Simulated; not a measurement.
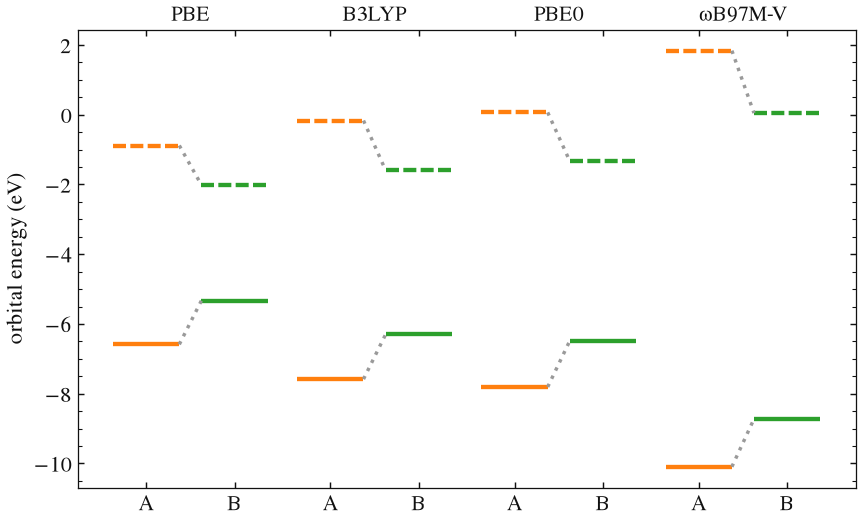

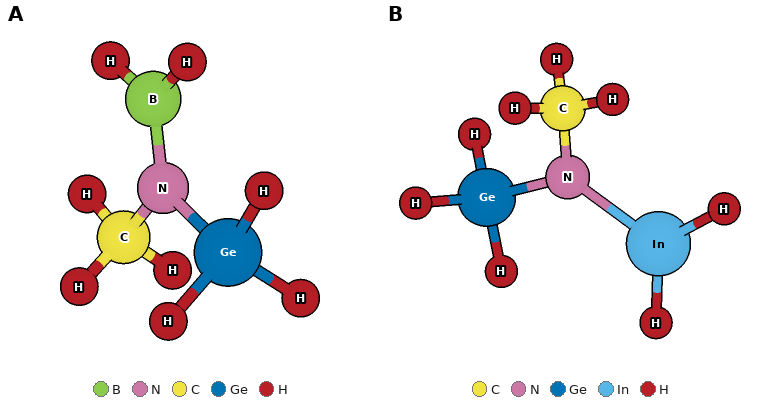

One change: A, CH₈BGeN (SMILES B[N](C)[GeH3]), becomes B, CH₈GeInN (SMILES C[N]([GeH3])[InH2]). BH₂ on N is replaced by InH₂. HOMO (solid) and LUMO (dashed) computed in def2-TZVPP at PBE0-D4/def2-TZVP geometries, both minima by their frequencies, gas phase. Empty levels above zero depend strongly on the basis.

What does the change do to HOMO and LUMO?

Answer. PBE: the HOMO rises by 1.26 eV, the LUMO falls by 1.13 eV, and the separation goes from 5.70 to 3.32 eV. B3LYP: the HOMO rises by 1.28 eV, the LUMO falls by 1.43 eV, and the separation goes from 7.41 to 4.71 eV. PBE0: the HOMO rises by 1.32 eV, the LUMO falls by 1.40 eV, and the separation goes from 7.87 to 5.15 eV. ωB97M-V: the HOMO rises by 1.37 eV, the LUMO falls by 1.79 eV, and the separation goes from 11.93 to 8.77 eV.

Do the functionals agree on the effect?

Answer. They agree on the direction for both levels; the HOMO shift lies between 1.26 and 1.37 eV and the LUMO shift between −1.79 and −1.13 eV, while the separations themselves differ by up to 6.2 eV between functionals.

Caveats: core potentials past krypton; spin-orbit coupling is left out, and with In it can shift these values.
